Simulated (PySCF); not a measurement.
Run report: CH8N2, interaction-energy calculation

- system: CH8N2
- method: wB97M-D3(BJ)/def2-TZVPD interaction energy, counterpoise and uncorrected, gas phase (PySCF 2.14.0)

The geometry comes from this level: PBE0-D3(BJ)/def2-SVPD.

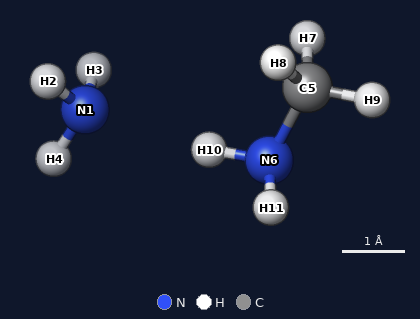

*The input geometry (ball-and-stick view, seen at a tilt; atoms are numbered from 1 in the order of the input).*

Bond lengths as drawn: C–H 1.10 to 1.11 Å, C–N 1.45 Å and H–N 1.01 to 1.02 Å.

## Input file
```
{"job": {"kind": "inter", "xc": "wB97M-D3(BJ)", "basis": "def2-TZVPD", "pairs": false}, "charge": 0, "multiplicity": 1, "parts": [{"atoms": "0-3", "charge": 0, "multiplicity": 1}, {"atoms": "4-10", "charge": 0, "multiplicity": 1}]}
N     -0.238382    -0.152012    -0.072226
H     -0.425238     0.846939    -0.065932
H      0.703700    -0.285518     0.284926
H     -0.235174    -0.452108    -1.042898
C     -2.027741    -1.564522     3.109274
N     -2.050909    -2.102333     1.765802
H     -0.988467    -1.510071     3.465919
H     -2.469227    -0.554361     3.224218
H     -2.562222    -2.238134     3.795177
H     -1.557587    -1.488480     1.116741
H     -3.002430    -2.202699     1.427871
```

The first line tells a small driver script what to run in PySCF; the rest is the geometry in Å.

Machine: 1 CPU thread, shared host.

Launch command:
```bash
OMP_NUM_THREADS=1 python <driver script> task.json out
```

## What the program printed
```
part 1, own basis, geometry of the cluster
coarse grid: 12536 points
cycle   1  E = -56.5694324975  dE = -1.305e-01  |g| = 3.020e-01  |ddm| = 1.089e+00
cycle   2  E = -56.5779581656  dE = -8.526e-03  |g| = 2.714e-01  |ddm| = 2.672e-01
cycle   3  E = -56.5918624962  dE = -1.390e-02  |g| = 2.122e-02  |ddm| = 1.114e-01
cycle   4  E = -56.5919680404  dE = -1.055e-04  |g| = 5.194e-03  |ddm| = 1.727e-02
cycle   5  E = -56.5919791865  dE = -1.115e-05  |g| = 7.347e-04  |ddm| = 8.715e-03
cycle   6  E = -56.5919796041  dE = -4.176e-07  |g| = 1.112e-04  |ddm| = 3.180e-03
final grid: 27112 points
cycle   7  E = -56.5919734655  dE = -1.599e-08  |g| = 6.494e-05  |ddm| = 7.976e-04
cycle   8  E = -56.5919734675  dE = -2.048e-09  |g| = 5.280e-05  |ddm| = 2.683e-04
cycle   9  E = -56.5919734682  dE = -6.678e-10  |g| = 1.217e-05  |ddm| = 5.419e-05
converged SCF energy = -56.5919734682

part 2, own basis, geometry of the cluster
coarse grid: 22664 points
cycle   1  E = -95.8934083700  dE =  1.288e-02  |g| = 2.648e-01  |ddm| = 1.743e+00
[... 5 cycles left out ...]
final grid: 49064 points
[... 5 cycles left out ...]
converged SCF energy = -95.9109669215

part 1, own basis, relaxed alone
coarse grid: 12536 points
[... 6 cycles left out ...]
final grid: 27112 points
[... 3 cycles left out ...]
converged SCF energy = -56.5919834706

part 2, own basis, relaxed alone
coarse grid: 22664 points
[... 6 cycles left out ...]
final grid: 49064 points
[... 5 cycles left out ...]
converged SCF energy = -95.9111030761

cluster
final grid: 76168 points
[... 8 cycles left out ...]
converged SCF energy = -152.5070523703

part 1 in the basis of the cluster
final grid: 76168 points
[... 2 cycles left out ...]
cycle   3  E = -56.5922730478  dE = -8.302e-07  |g| = 6.941e-04  |ddm| = 2.063e-02
cycle   4  E = -56.5922731515  dE = -1.037e-07  |g| = 6.221e-05  |ddm| = 1.752e-03
cycle   5  E = -56.5922731557  dE = -4.269e-09  |g| = 8.606e-06  |ddm| = 7.068e-04
cycle   6  E = -56.5922731558  dE = -6.473e-11  |g| = 2.034e-06  |ddm| = 4.697e-05
converged SCF energy = -56.5922731558

part 2 in the basis of the cluster
final grid: 76168 points
cycle   1  E = -95.9110208542  dE = -5.582e-05  |g| = 1.396e-03  |ddm| = 3.954e-01
cycle   2  E = -95.9110222750  dE = -1.421e-06  |g| = 2.748e-04  |ddm| = 6.595e-02
cycle   3  E = -95.9110223553  dE = -8.028e-08  |g| = 9.796e-05  |ddm| = 1.473e-02
cycle   4  E = -95.9110223585  dE = -3.282e-09  |g| = 3.614e-05  |ddm| = 6.058e-04
cycle   5  E = -95.9110223596  dE = -1.039e-09  |g| = 7.053e-06  |ddm| = 4.512e-04
cycle   6  E = -95.9110223596  dE = -6.830e-11  |g| = 2.714e-06  |ddm| = 5.366e-05
converged SCF energy = -95.9110223596

Interaction energy (kcal/mol)
  counterpoise       -3.217
  uncorrected        -3.443
  dispersion part    -0.860
  deformation         0.090
  binding            -3.127

Decomposition of the uncorrected value (kcal/mol)
  electrostatic      -5.790
  Pauli               5.321
  orbital            -2.114
  dispersion         -0.860

Charge of each part in the cluster: 0.015 -0.015
```

## Summary

```json
{"quantity": "outcome", "value": "converged"}
{"quantity": "total energy", "value": "−152.514963 hartree"}
{"quantity": "interaction energy, counterpoise-corrected", "value": "−3.22 kcal/mol"}
{"quantity": "HOMO", "value": "−8.70 eV"}
{"quantity": "LUMO", "value": "0.91 eV"}
{"quantity": "dipole moment", "value": "2.72 D"}
{"quantity": "wall time", "value": "44 s"}
{"quantity": "peak memory", "value": "0.62 GiB"}
```

Hardware used: one thread of Arm Neoverse V1. The machine was shared with other jobs.
